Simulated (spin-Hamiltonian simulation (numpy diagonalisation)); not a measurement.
# Energy levels of an aluminium centre in a magnetic field

Levels of a spin Hamiltonian for a spin-1/2 centre with an aluminium nucleus with the field along y. Spin S = 1/2; g = 2.0170, 2.0235 and 2.0063 along x, y and z; A⊥(²⁷Al) = 474 MHz and A∥(²⁷Al) = 497 MHz.

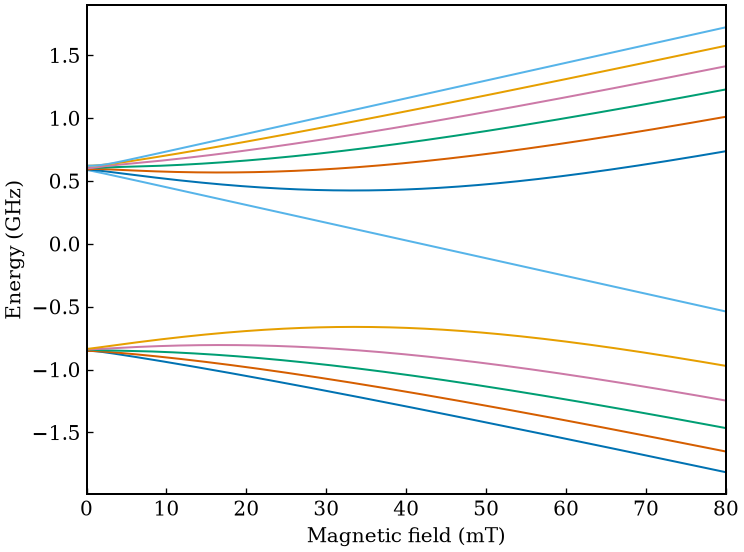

The diagram has 12 levels: 2S + 1 = 2 for the electron spin times 2I + 1 = 6 for the ²⁷Al nucleus. At zero field they fall into seven groups between 0 and 1470 MHz above the lowest. The splitting comes from the hyperfine coupling alone. Towards strong fields the slopes approach ±g μ_B/2h = ±14.2 GHz/T.

Unless a measurement is named, the values are calculated.
